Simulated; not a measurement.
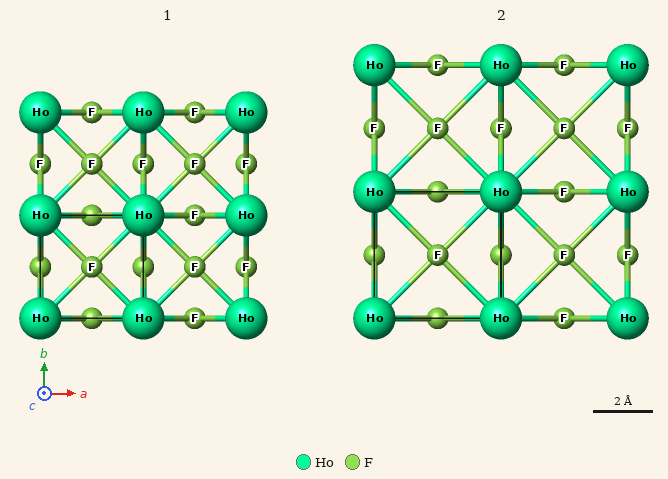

Two geometries of solid HoF3 (a generated structure, set up in P4/mmm) (coarse preliminary run), drawn at one scale. One is the start of a relaxation, the other its converged end. Style: ball-and-stick. Shown: the cell of the calculation, repeated 2 × 2 × 1 with one cell outlined, along the c axis.

Method: DFT PBE, scalar-relativistic, plane waves, PAW; 4f electrons in the core of a trivalent norm-conserving potential. Settings: plane-wave cutoff 690 eV; k-point mesh 4 × 4 × 4; occupations gaussian; smearing width 0.1 eV; no spin polarisation; cell and atoms relaxed; force threshold 0.04 eV/Å; at most 70 steps.

> Which one is relaxed?

Structure 1 is the relaxed one. No atom moves by more than 0.005 Å relative to the cell. Cell: a = b 4.301 → 3.497 Å (−18.7 %), c 3.755 → 3.497 Å (−6.9 %). Volume −38.4 %. Some distances before and after: Ho–Ho 4.301 → 3.497 Å, F–Ho 3.041 → 2.473 Å, F–Ho 2.855 → 2.473 Å, Ho–Ho 3.755 → 3.497 Å. Among the angles between lasting bonds that change: Ho–F–Ho 97.8° → 90.0°, Ho–F–Ho 82.2° → 90.0°. The space group (tolerance 0.01 Å) goes from P4/mmm (No. 123) to Pm-3m (No. 221). Over 6 accepted moves (7 points after the start) the energy falls by 829 meV per atom. All forces vanish by symmetry, so only the cell relaxes. Pressure: −22.90 GPa at the start and 0.00 GPa at the end. At 1 point the geometry stayed and the basis and grid were re-selected for the new cell (energy shift of 0.9 meV per atom at most each time).

Cost: the PBE cell relaxation behind this (4 atoms in its input) took 53 s of wall time on one thread of Intel Xeon at 2.5 GHz (Skylake/Cascade Lake), with a peak memory of 0.38 GiB. Command: `dft run input.yaml --threads 1 --pin off --max-ram 2560MiB --backend cpu --events-out ev --progress --plain --runs-dir out`. The host was shared with other jobs. The program was a development build.
